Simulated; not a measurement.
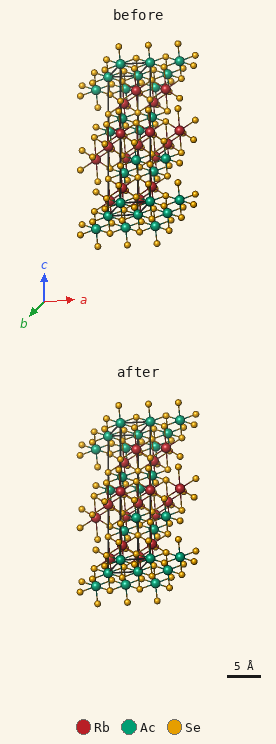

The structure of crystalline RbAcSe2 (built on the NaFeO2 type) (coarse preliminary run) before (top) and after (bottom) a relaxation, at one scale.

Style: ball-and-stick. Shown: the conventional cell (3 times the calculation's cell), repeated 2 × 2 × 1 with one cell outlined, from a free direction. Lengths and directions refer to the drawn axes.

Case: volume 36.350 Å^3/atom.

The calculation used an electronic-structure code, DFT LDA, scalar-relativistic, plane waves, PAW.

The input:
```yaml
crystal:
  lattice:
    - [2.2787307339, 1.3156258026, 8.0833674331]
    - [-2.2787307339, 1.3156258026, 8.0833674331]
    - [0.0, -2.6312516053, 8.0833674331]
  atoms:
    - { symbol: Rb, position: [0.5, 0.5, 0.5] }
    - { symbol: Ac, position: [0.0, 0.0, 0.0] }
    - { symbol: Se, position: [0.2666104939, 0.2666104939, 0.2666104939] }
    - { symbol: Se, position: [0.7333895061, 0.7333895061, 0.7333895061] }
basis:
  ecutwfc: 600
  ecutrho_ratio: 5
kpoints:
  mp_grid: { grid: [4, 4, 4] }
hamiltonian:
  xc: lda
scf:
  occupations: { method: gaussian, width: 0.05 }
output:
  forces: true
  stress: true
  eigenvalues: true
relax:
  f_tol: 0.04
  max_steps: 40
  cell: { stress_tol: 0.4, fix: [volume] }
```

Run as
```bash
dft run input.yaml --threads 4 --pin off --max-ram 4096MiB --backend cpu --events-out ev --progress --plain --runs-dir out
```

> Describe what moved and what it gained.

The largest moves relative to the cell, 0.039 Å, are those of Se3 and Se4. Se3 goes along −c. Ac and Rb stay in place. The drawn cell changes at constant volume: a = b 4.557 → 4.591 Å (+0.7 %), c 24.250 → 23.894 Å (−1.5 %). Some distances before and after: Rb1–Se3 3.577 → 3.542 Å, Ac2–Se3 3.089 → 3.114 Å. The space group stays R-3m (No. 166). After 2 accepted moves (3 points after the start) the energy has fallen by 13.3 meV per cell of the calculation. Largest force component: 0.21 eV/Å at the start, 0.00093 eV/Å at the end. The pressure goes from −1.47 to −2.01 GPa. At 1 point the geometry stayed and the basis and grid were re-selected for the new cell (energy shift of less than 0.05 meV per cell of the calculation at most each time).

Timing: the LDA fixed-volume relaxation behind this (4 atoms in its input) took 22 s (wall time) on 4 threads of Arm Neoverse N1, with a peak memory of 0.83 GiB. The host was shared with other jobs. The program was a development build.
